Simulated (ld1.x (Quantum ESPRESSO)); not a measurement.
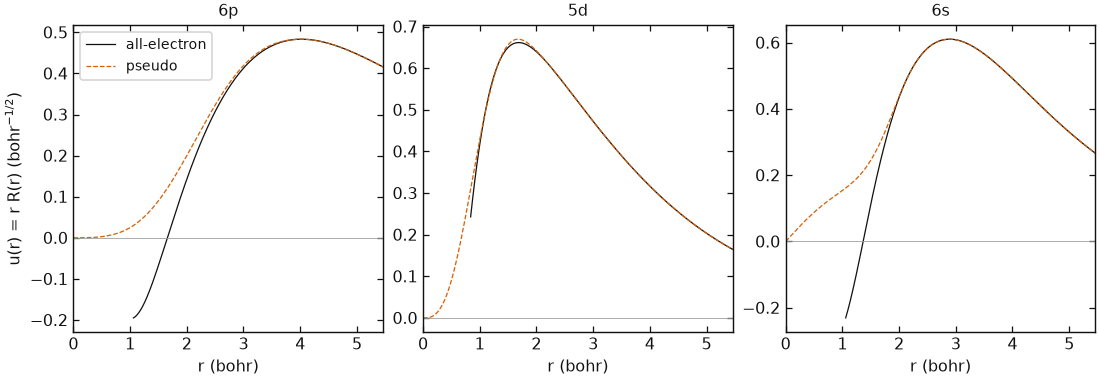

All-electron valence functions (solid) with their pseudo partners (dashed). The innermost oscillations of some all-electron curves aren't drawn. Reference configuration 5d2 6s1.75 6p0.25.

- Matching radii: 6p at 4.20 bohr; 5d at 2.30 bohr; 6s at 2.30 bohr. The curves merge smoothly, so the plot gives these only roughly.
- Nodes of the pseudo-waves: 6p has no node; 5d has no node; 6s has no node.

# Pseudopotential generation for Hf (part 1 of 2)

System: hafnium (Hf, Z = 72), core [Xe] 4f14, reference valence 5d2 6s1.75 6p0.25, valence charge 4.
Method: RRKJ potential, PBE, scalar-relativistic, made with ld1.x (Quantum ESPRESSO) 7.5.

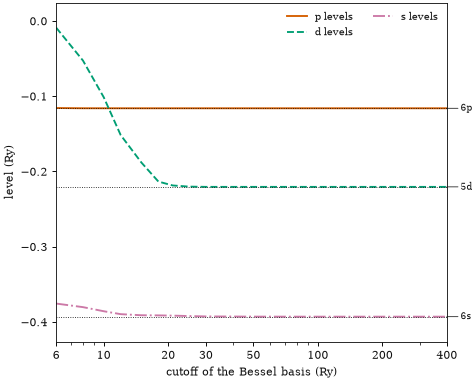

The pseudo-atom Hamiltonian at the reference potential is diagonalised in spherical Bessel functions (20 bohr box) up to the cutoff. Curves: the lowest levels of each channel that holds a bound state. Dotted lines: the all-electron valence levels.

- Ghost states: no ghost state below the valence levels in the p, d, s, f channels. The curves of the valence states settle on the dotted lines.
- All-electron valence levels: 6p: -0.12 Ry; 5d: -0.22 Ry; 6s: -0.39 Ry.

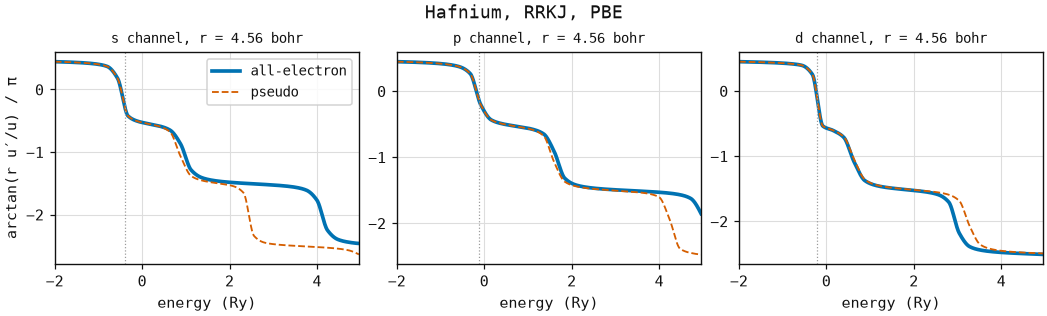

Unwrapped phase arctan(r u′/u) in units of π against energy, all-electron (solid) and pseudo (dashed); the pseudo phase is matched to the all-electron one at the reference energy. Here u = r R(r). A near-vertical step is a level narrower than the spacing of the points behind the curves. The dotted line marks the reference energy of the channel.

- Range over which the phases agree within 0.05 rad: s: up to about 0.5 Ry; p: up to about 1.3 Ry; d: up to about 0.5 Ry.
- Ghost states: Going away from the reference energies, the phases part by more than π/2 in: s at about 2.4 Ry (above its reference energy, pseudo phase lower); p at about 4.3 Ry (above its reference energy, pseudo phase lower); d at about 3.1 Ry (above its reference energy, pseudo phase higher). Such a step is either a state that only one of the two atoms has or an ordinary level shifted in energy. The separate test gives: no ghost state below the valence levels in the p, d, s, f channels.

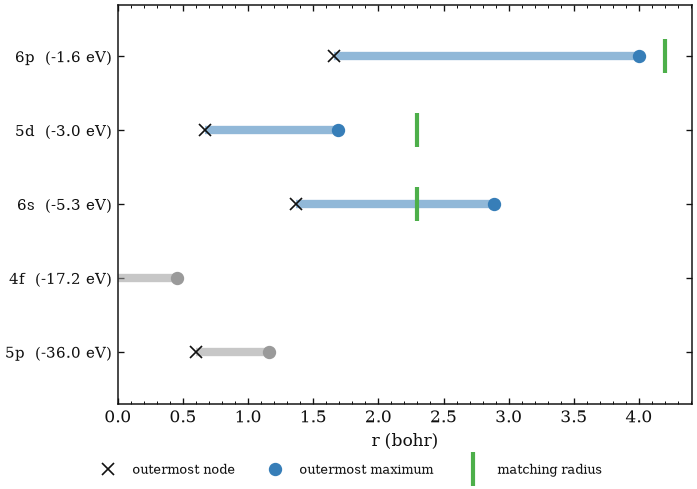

Outer shells of the all-electron reference atom: each bar runs from the outermost node (or the nucleus) to the outermost maximum of u(r); the tick is the radius chosen for the pseudo-wave. Shells without a tick have no pseudo-wave of their own. Levels, nodes and maxima are from ld1.x, scalar-relativistic.

- Radii against the shells: 6s: 2.30 bohr, between node and maximum; 5d: 2.30 bohr, outside the maximum; 6p: 4.20 bohr, outside the maximum.

These pictures come from the run below.

The input:
```
 &input
   title='Hf', zed=72., rel=1, dft='PBE', iswitch=3,
   config='[Xe] 4f14 5d2 6s1.75 6p0.25',
   nld=3, rlderiv=4.55, eminld=-2.0, emaxld=5.0, deld=0.02
 /
 &inputp
   pseudotype=2, tm=.false., lloc=0,
   nlcc=.true.,
   file_pseudopw='Hf.UPF', file_wfcaegen='ae.wfc', file_wfcncgen='nc.wfc', file_beta='beta', file_chi='chi'
 /
3
6P  2  1   0.25   0.00  4.20  4.20  0.0
5D  3  2   2.00   0.00  2.30  2.30  0.0
6S  1  0   1.75   0.00  2.30  2.30  0.0
 &test
   configts(1)='5d2 6s1.75 6p0.25'
 /
```

Input of the test run:
```
 &input
   title='Hf', zed=72., rel=1, dft='PBE', iswitch=2,
   config='[Xe] 4f14 5d2 6s1.75 6p0.25'
 /
 &test
   file_pseudo='Hf.UPF', nconf=8,
   configts(1)='5d2 6s1.75 6p0.25',
   configts(2)='5d2 6s2 6p0',
   configts(3)='5d2 6s1 6p0',
   configts(4)='5d2 6s0 6p0',
   configts(5)='5d2 6s1.5 6p0',
   configts(6)='5d2.5 6s1.5 6p0',
   configts(7)='5d3 6s1 6p0',
   configts(8)='5d2 6s0 6p1'
 /
```

Command:
```bash
ld1.x < Hf.in > Hf.out
```

Log:
```
     Program LD1 v.7.5
     --------------------------- All-electron run ----------------------------

     Hf
     scalar relativistic calculation

     atomic number is 72.00
     dft =PBE   lsd =0 sic =0 latt =0  beta=0.20 tr2=1.0E-14
     Exchange-correlation= PBE
                           (   1   4   3   4   0   0   0)
     mesh =1271 r(mesh) =  99.31870 a.u. xmin = -7.00 dx = 0.01250
     1 Ry =  13.60569312 eV, c = 137.03599908

     n l     nl                  e(Ry)          e(Ha)          e(eV)
     1 0     1S 1( 2.00)     -4798.6392     -2399.3196    -65288.8123
     2 0     2S 1( 2.00)      -820.6735      -410.3367    -11165.8314
     2 1     2P 1( 6.00)      -720.5436      -360.2718     -9803.4957
     3 0     3S 1( 2.00)      -187.0148       -93.5074     -2544.4658
     3 1     3P 1( 6.00)      -157.1064       -78.5532     -2137.5419
     4 0     4S 1( 2.00)       -37.6995       -18.8498      -512.9280
     4 1     4P 1( 6.00)       -27.8896       -13.9448      -379.4572
     3 2     3D 1(10.00)      -121.7310       -60.8655     -1656.2344
     5 0     5S 1( 2.00)        -4.9535        -2.4767       -67.3957
     5 1     5P 1( 6.00)        -2.6425        -1.3213       -35.9533
     4 2     4D 1(10.00)       -15.2179        -7.6089      -207.0495
     4 3     4F 1(14.00)        -1.2652        -0.6326       -17.2134
     5 2     5D 1( 2.00)        -0.2205        -0.1103        -3.0001
     6 0     6S 1( 1.75)        -0.3930        -0.1965        -5.3474
     6 1     6P 1( 0.25)        -0.1161        -0.0580        -1.5791

     final scf error:  8.7E-15 reached in  26 iterations

     Etot =  -30156.374295 Ry,  -15078.187147 Ha, -410298.374355 eV

     Ekin =   33046.641559 Ry,   16523.320780 Ha,  449622.463802 eV
     Encl =  -74398.410388 Ry,  -37199.205194 Ha,-1012241.940579 eV
     Eh   =   11810.524073 Ry,    5905.262037 Ha,  160690.366161 eV
     Exc  =    -615.129539 Ry,    -307.564770 Ha,   -8369.263739 eV

     normalization and overlap integrals

     s(1S/1S) =  1.000000  <r> =   0.0190  <r2> =    0.0005  r(max) =   0.0120
     s(2S/2S) =  1.000000  <r> =   0.0804  <r2> =    0.0076  r(max) =   0.0679
     s(2P/2P) =  1.000000  <r> =   0.0717  <r2> =    0.0063  r(max) =   0.0556
     s(3S/3S) =  1.000000  <r> =   0.2086  <r2> =    0.0498  r(max) =   0.1917
     s(3P/3P) =  1.000000  <r> =   0.2085  <r2> =    0.0504  r(max) =   0.1893
     s(4S/4S) =  1.000000  <r> =   0.4682  <r2> =    0.2475  r(max) =   0.4375
     s(4P/4P) =  1.000000  <r> =   0.4976  <r2> =    0.2818  r(max) =   0.4599
     s(3D/3D) =  1.000000  <r> =   0.1890  <r2> =    0.0419  r(max) =   0.1550
     s(5S/5S) =  1.000000  <r> =   1.1348  <r2> =    1.4495  r(max) =   1.0109
     s(5P/5P) =  1.000000  <r> =   1.3420  <r2> =    2.0495  r(max) =   1.1599
     s(4D/4D) =  1.000000  <r> =   0.5352  <r2> =    0.3323  r(max) =   0.4716
     s(4F/4F) =  1.000000  <r> =   0.6772  <r2> =    0.5952  r(max) =   0.4542
     s(5D/5D) =  1.000000  <r> =   2.4830  <r2> =    7.7265  r(max) =   1.6876
     s(6S/6S) =  1.000000  <r> =   3.4306  <r2> =   13.4281  r(max) =   2.8888
     s(6P/6P) =  1.000000  <r> =   5.0847  <r2> =   30.2102  r(max) =   3.9982

     ------------------------ End of All-electron run ------------------------

     --------------------- Generating NC pseudopotential ---------------------

      Generating local pot.: lloc=0, matching radius rcloc =   2.3000

      Computing core charge for nlcc:

       r > 1.96 : true rho core
       r < 1.96 : rho core = a sin(br)/r    a=   2.75  b=   1.38

      Integrated core pseudo-charge :   4.97

      Wfc   6P  rcut= 4.151  Estimated cut-off energy=       10.10 Ry
      This function has    0 nodes for 0 < r <    4.151

      Wfc   5D  rcut= 2.278  Estimated cut-off energy=       44.74 Ry
      This function has    0 nodes for 0 < r <    2.278

     ------------------- End of pseudopotential generation -------------------

     --------------------------- All-electron run ----------------------------

     Hf
     scalar relativistic calculation

     atomic number is 72.00
     dft =PBE   lsd =0 sic =0 latt =0  beta=0.20 tr2=1.0E-14
     Exchange-correlation= PBE
                           (   1   4   3   4   0   0   0)
     mesh =1271 r(mesh) =  99.31870 a.u. xmin = -7.00 dx = 0.01250
     1 Ry =  13.60569312 eV, c = 137.03599908

     n l     nl                  e(Ry)          e(Ha)          e(eV)
     1 0     1S 1( 2.00)     -4798.6392     -2399.3196    -65288.8123
     2 0     2S 1( 2.00)      -820.6735      -410.3367    -11165.8314
     2 1     2P 1( 6.00)      -720.5436      -360.2718     -9803.4957
     3 0     3S 1( 2.00)      -187.0148       -93.5074     -2544.4658
     3 1     3P 1( 6.00)      -157.1064       -78.5532     -2137.5419
     4 0     4S 1( 2.00)       -37.6995       -18.8498      -512.9280
     4 1     4P 1( 6.00)       -27.8896       -13.9448      -379.4572
     3 2     3D 1(10.00)      -121.7310       -60.8655     -1656.2344
     5 0     5S 1( 2.00)        -4.9535        -2.4767       -67.3957
     5 1     5P 1( 6.00)        -2.6425        -1.3213       -35.9533
     4 2     4D 1(10.00)       -15.2179        -7.6089      -207.0495
     4 3     4F 1(14.00)        -1.2652        -0.6326       -17.2134
     5 2     5D 1( 2.00)        -0.2205        -0.1103        -3.0001
     6 0     6S 1( 1.75)        -0.3930        -0.1965        -5.3474
     6 1     6P 1( 0.25)        -0.1161        -0.0580        -1.5791

     final scf error:  8.7E-15 reached in  26 iterations

     Etot =  -30156.374295 Ry,  -15078.187147 Ha, -410298.374355 eV

     Ekin =   33046.641559 Ry,   16523.320780 Ha,  449622.463802 eV
     Encl =  -74398.410388 Ry,  -37199.205194 Ha,-1012241.940579 eV
     Eh   =   11810.524073 Ry,    5905.262037 Ha,  160690.366161 eV
     Exc  =    -615.129539 Ry,    -307.564770 Ha,   -8369.263739 eV

     normalization and overlap integrals

     s(1S/1S) =  1.000000  <r> =   0.0190  <r2> =    0.0005  r(max) =   0.0120
     s(2S/2S) =  1.000000  <r> =   0.0804  <r2> =    0.0076  r(max) =   0.0679
     s(2P/2P) =  1.000000  <r> =   0.0717  <r2> =    0.0063  r(max) =   0.0556
     s(3S/3S) =  1.000000  <r> =   0.2086  <r2> =    0.0498  r(max) =   0.1917
     s(3P/3P) =  1.000000  <r> =   0.2085  <r2> =    0.0504  r(max) =   0.1893
     s(4S/4S) =  1.000000  <r> =   0.4682  <r2> =    0.2475  r(max) =   0.4375
     s(4P/4P) =  1.000000  <r> =   0.4976  <r2> =    0.2818  r(max) =   0.4599
     s(3D/3D) =  1.000000  <r> =   0.1890  <r2> =    0.0419  r(max) =   0.1550
     s(5S/5S) =  1.000000  <r> =   1.1348  <r2> =    1.4495  r(max) =   1.0109
     s(5P/5P) =  1.000000  <r> =   1.3420  <r2> =    2.0495  r(max) =   1.1599
     s(4D/4D) =  1.000000  <r> =   0.5352  <r2> =    0.3323  r(max) =   0.4716
     s(4F/4F) =  1.000000  <r> =   0.6772  <r2> =    0.5952  r(max) =   0.4542
     s(5D/5D) =  1.000000  <r> =   2.4830  <r2> =    7.7265  r(max) =   1.6876
     s(6S/6S) =  1.000000  <r> =   3.4306  <r2> =   13.4281  r(max) =   2.8888
     s(6P/6P) =  1.000000  <r> =   5.0847  <r2> =   30.2102  r(max) =   3.9982

     ------------------------ End of All-electron run ------------------------

     Computing logarithmic derivative in   4.55900
     Computing logarithmic derivative in   4.55900
     Computing the partial wave expansion
       no projector for channel:   0
     R is outside the sphere for l=    1 j= 0.00
     R is outside the sphere for l=    2 j= 0.00

     ---------------------- Testing the pseudopotential ----------------------

     Hf
     scalar relativistic calculation

     atomic number is 72.00   valence charge is  4.00
     dft =PBE   lsd =0 sic =0 latt =0  beta=0.20 tr2=1.0E-14
     mesh =1271 r(mesh) =  99.31870 xmin = -7.00 dx = 0.01250

     n l     nl             e AE (Ry)        e PS (Ry)    De AE-PS (Ry)
     3 2     5D   1( 2.00)       -0.22050       -0.22050        0.00000
     1 0     6S   1( 1.75)       -0.39303       -0.39302       -0.00000
     2 1     6P   1( 0.25)       -0.11606       -0.11606        0.00000

     eps = 1.2E-15  iter = 10

     Etot =  -30156.374295 Ry,  -15078.187147 Ha, -410298.374355 eV
     Etotps =    -9.873098 Ry,      -4.936549 Ha,    -134.330347 eV

     Ekin =       5.042606 Ry,       2.521303 Ha,      68.608148 eV
     Encl =      -8.547242 Ry,      -4.273621 Ha,    -116.291149 eV
     Ehrt =       4.765381 Ry,       2.382690 Ha,      64.836306 eV
     Ecxc =      -6.549124 Ry,      -3.274562 Ha,     -89.105377 eV
     (Ecc =      -4.228393 Ry,      -2.114197 Ha,     -57.530218 eV)
     Epseu=      -4.584719 Ry,      -2.292359 Ha,     -62.378275 eV

     ---------------------- End of pseudopotential test ----------------------
```

Output of the test run (extracts):
```
     ---------------------- Testing the pseudopotential ----------------------

     Hf
     scalar relativistic calculation

     atomic number is 72.00   valence charge is  4.00
     dft =PBE   lsd =0 sic =0 latt =0  beta=0.20 tr2=1.0E-14
     mesh =1271 r(mesh) =  99.31870 xmin = -7.00 dx = 0.01250

     n l     nl             e AE (Ry)        e PS (Ry)    De AE-PS (Ry)
     3 2     5D   1( 2.00)       -0.22050       -0.22050        0.00000
     1 0     6S   1( 1.75)       -0.39303       -0.39302       -0.00000
     2 1     6P   1( 0.25)       -0.11606       -0.11606        0.00000

     eps = 6.7E-16  iter = 12

     Etot =  -30156.374295 Ry,  -15078.187147 Ha, -410298.374356 eV
     Etotps =    -9.873098 Ry,      -4.936549 Ha,    -134.330342 eV

     Ekin =       5.042606 Ry,       2.521303 Ha,      68.608153 eV
     Encl =      -8.547242 Ry,      -4.273621 Ha,    -116.291149 eV
     Ehrt =       4.765381 Ry,       2.382690 Ha,      64.836306 eV
     Ecxc =      -6.549124 Ry,      -3.274562 Ha,     -89.105377 eV
     (Ecc =      -4.228393 Ry,      -2.114197 Ha,     -57.530218 eV)
     Epseu=      -4.584719 Ry,      -2.292359 Ha,     -62.378275 eV

     ---------------------- End of pseudopotential test ----------------------

     ---------------------- Testing the pseudopotential ----------------------

     Hf
     scalar relativistic calculation

     atomic number is 72.00   valence charge is  4.00
     dft =PBE   lsd =0 sic =0 latt =0  beta=0.20 tr2=1.0E-14
     mesh =1271 r(mesh) =  99.31870 xmin = -7.00 dx = 0.01250

     n l     nl             e AE (Ry)        e PS (Ry)    De AE-PS (Ry)
     3 2     5D   1( 2.00)       -0.19761       -0.19721       -0.00040
     1 0     6S   1( 2.00)       -0.37544       -0.37544        0.00000
     2 1     6P   1( 0.00)       -0.10262       -0.10284        0.00022

     eps = 3.3E-16  iter = 12

     Etot =  -30156.442974 Ry,  -15078.221487 Ha, -410299.308785 eV
     Etotps =    -9.941774 Ry,      -4.970887 Ha,    -135.264731 eV
     dEtot_ae =      -0.068679 Ry
     dEtot_ps =      -0.068676 Ry,   Delta E=      -0.000003 Ry

     Ekin =       4.967460 Ry,       2.483730 Ha,      67.585742 eV
     Encl =      -8.671788 Ry,      -4.335894 Ha,    -117.985692 eV
     Ehrt =       4.855038 Ry,       2.427519 Ha,      66.056158 eV
     Ecxc =      -6.578801 Ry,      -3.289400 Ha,     -89.509147 eV
     (Ecc =      -4.228393 Ry,      -2.114197 Ha,     -57.530218 eV)
     Epseu=      -4.513684 Ry,      -2.256842 Ha,     -61.411793 eV

     ---------------------- End of pseudopotential test ----------------------

     ---------------------- Testing the pseudopotential ----------------------

     Hf
     scalar relativistic calculation

     atomic number is 72.00   valence charge is  4.00
     dft =PBE   lsd =0 sic =0 latt =0  beta=0.20 tr2=1.0E-14
     mesh =1271 r(mesh) =  99.31870 xmin = -7.00 dx = 0.01250

     n l     nl             e AE (Ry)        e PS (Ry)    De AE-PS (Ry)
     3 2     5D   1( 2.00)       -0.67663       -0.67584       -0.00079
     1 0     6S   1( 1.00)       -0.80664       -0.80707        0.00043
     2 1     6P   1( 0.00)       -0.46737       -0.46767        0.00029

     eps = 1.0E-14  iter =  7

     Etot =  -30155.856735 Ry,  -15077.928367 Ha, -410291.332597 eV
     Etotps =    -9.355182 Ry,      -4.677591 Ha,    -127.283730 eV
     dEtot_ae =       0.517560 Ry
     dEtot_ps =       0.517916 Ry,   Delta E=      -0.000357 Ry

     Ekin =       5.293548 Ry,       2.646774 Ha,      72.022390 eV
     Encl =      -6.440031 Ry,      -3.220016 Ha,     -87.621086 eV
     Ehrt =       3.145434 Ry,       1.572717 Ha,      42.795816 eV
     Ecxc =      -6.252982 Ry,      -3.126491 Ha,     -85.076148 eV
     (Ecc =      -4.228393 Ry,      -2.114197 Ha,     -57.530218 eV)
     Epseu=      -5.101152 Ry,      -2.550576 Ha,     -69.404703 eV

     ---------------------- End of pseudopotential test ----------------------

     ---------------------- Testing the pseudopotential ----------------------

     Hf
     scalar relativistic calculation

     atomic number is 72.00   valence charge is  4.00
     dft =PBE   lsd =0 sic =0 latt =0  beta=0.20 tr2=1.0E-14
     mesh =1271 r(mesh) =  99.31870 xmin = -7.00 dx = 0.01250

     n l     nl             e AE (Ry)        e PS (Ry)    De AE-PS (Ry)
     3 2     5D   1( 2.00)       -1.22774       -1.23162        0.00388
     1 0     6S   1( 0.00)       -1.28626       -1.29020        0.00394
     2 1     6P   1( 0.00)       -0.88327       -0.88413        0.00086

     eps = 2.6E-16  iter =  7

     Etot =  -30154.814546 Ry,  -15077.407273 Ha, -410277.152887 eV
     Etotps =    -8.310921 Ry,      -4.155460 Ha,    -113.075838 eV
     dEtot_ae =       1.559749 Ry
     dEtot_ps =       1.562177 Ry,   Delta E=      -0.002428 Ry

     Ekin =       5.517123 Ry,       2.758561 Ha,      75.064280 eV
     Encl =      -3.961991 Ry,      -1.980996 Ha,     -53.905634 eV
     Ehrt =       1.706434 Ry,       0.853217 Ha,      23.217216 eV
     Ecxc =      -5.881940 Ry,      -2.940970 Ha,     -80.027872 eV
     (Ecc =      -4.228393 Ry,      -2.114197 Ha,     -57.530218 eV)
     Epseu=      -5.690546 Ry,      -2.845273 Ha,     -77.423829 eV

     ---------------------- End of pseudopotential test ----------------------
```

(Continued in part 2.) Outcome of the run: generated.

Time and hardware: the calculation behind this needed 1.8 s (wall time) on one thread (processor not recorded).
